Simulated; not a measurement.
# AlHS (singlet): inputs that go wrong at scale of all distances = 2.014

3 inputs are run for AlHS (singlet) as typed; the log has to tell whether the result can be used and what must change.

Computed with an electronic-structure code, Gaussian basis. Level: the settings change from run to run.

19 further runs of the same task are left out: 16 that didn't finish, 3 set aside as unsound or not needed. Runs told in other sessions of the task aren't counted.

## (1) What is computed

The geometry derives from a PBE0/def2-TZVP stationary point (not a proven minimum). All distances are scaled together.

3 atoms, charge 0, spin multiplicity 1.

Atoms are counted from 1 here; the program's logs count them from 0.

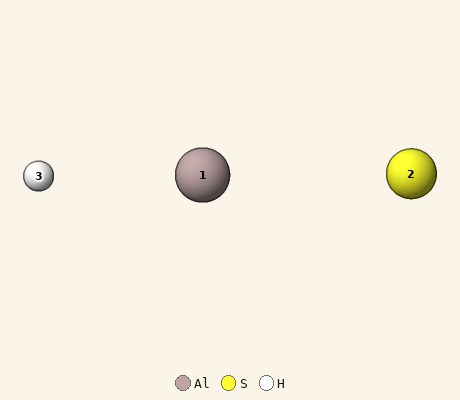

The structure; aluminium light grey, sulfur yellow, hydrogen white; atoms are numbered from 1 in the order of the file.

As a file:

| atom | x (Å) | y (Å) | z (Å) |
| --- | --- | --- | --- |
| Al1 | 0.0000 | 0.0000 | 0.2882 |
| S2 | 0.0000 | 0.0000 | -3.7374 |
| H3 | 0.0000 | 0.0000 | 3.4492 |

## (2) Input 1

The input, in.yaml:

```yaml
crystal:
  periodic: [false, false, false]
  atoms:
    - {symbol: Al, position_ang: [0.000000, 0.000000, 0.288203]}
    - {symbol: S, position_ang: [0.000000, 0.000000, -3.737380]}
    - {symbol: H, position_ang: [0.000000, 0.000000, 3.449176]}
basis:
  gaussian: {orbitals: aug-cc-pVDZ}
correlation: {method: fic_mrcisd_q, electrons: outside_noble_gas, active_space: {window: {electrons: 2, orbitals: 2}, places: [1, 2]}}
```

Launch:

```bash
$ dft run in.yaml --threads 1 --pin off --events-out ev --progress --plain --max-ram 2393MiB
```

Log:

```text
Error: invalid value for `correlation.active_space`: name one of window, places and ras
```

Run time: 0.03 s. Hardware: 1 thread of Intel Xeon at 2.60GHz, shared host.

Diagnosis: The run was refused. The active space is defined twice. To mend it, keep one definition.

## (3) Input 2

The input, in.yaml:

```yaml
crystal:
  periodic: [false, false, false]
  atoms:
    - {symbol: Al, position_ang: [0.000000, 0.000000, 0.288203]}
    - {symbol: S, position_ang: [0.000000, 0.000000, -3.737380]}
    - {symbol: H, position_ang: [0.000000, 0.000000, 3.449176]}
basis:
  gaussian: {orbitals: STO-3G}
correlation: {active_space: {window: {electrons: 2, orbitals: 2}, places: [1, 2]}}
```

Same command.

Log:

```text
Error: invalid value for `correlation.active_space`: name one of window, places and ras
```

Wall time 0.03 s (1 thread of Intel Xeon at 2.60GHz, shared host).

**Diagnosis.** The run was refused. The active space is defined twice. Fix: keep one definition.

## (4) Input 3

The input, in.yaml:

```yaml
crystal:
  periodic: [false, false, false]
  atoms:
    - {symbol: Al, position_ang: [0.000000, 0.000000, 0.288203]}
    - {symbol: S, position_ang: [0.000000, 0.000000, -3.737380]}
    - {symbol: H, position_ang: [0.000000, 0.000000, 3.449176]}
basis:
  gaussian: {orbitals: "6-31G*"}
correlation: {method: sc_nevpt2, electrons: valence, active_space: {window: {electrons: 2, orbitals: 6}}}
frozen_core: true
```

Launched as before.

Log:

```text
Error: YAML parse error: error: line 10 column 1: unknown field `frozen_core`, expected one of crystal, accuracy, basis, kpoints, hamiltonian, magnetization, projection, total_charge, correlation, batch, efield, external_charges, scf, relax, neb, saddle, md, ramp, phonons, dielectric, real_time, elastic, magnetic_configurations, gw, evaluate, workflow, output, checkpoint, execution
  --> <input>:10:1
   |
 8 |   gaussian: {orbitals: "6-31G*"}
 9 | correlation: {method: sc_nevpt2, electrons: valence, active_space…
10 | frozen_core: true
   | ^ unknown field `frozen_core`, expected one of crystal, accuracy, basis, kpoints, hamiltonian, magnetization, projection, total_charge, correlation, batch, efield, external_charges, scf, relax, neb, saddle, md, ramp, phonons, dielectric, real_time, elastic, magnetic_configurations, gw, evaluate, workflow, output, checkpoint, execution
```

It took 0.03 s on 1 thread of Intel Xeon at 2.60GHz, shared host.

What is wrong: The run was refused. The input holds a key that the program doesn't read here. Fix: remove it or spell it as the reference does.

## (5) Summary

| input | level | ended | cause | time |
| --- | --- | --- | --- | --- |
| 1 | MRCISD+Q(2,2)/aug-cc-pVDZ | refused | the active space is defined twice | 0.03 s |
| 2 | CASSCF(2,2)/STO-3G | refused | the active space is defined twice | 0.03 s |
| 3 | NEVPT2(2,6)/6-31G* | refused | the input holds a key that the program doesn't read here | 0.03 s |

3 refused.
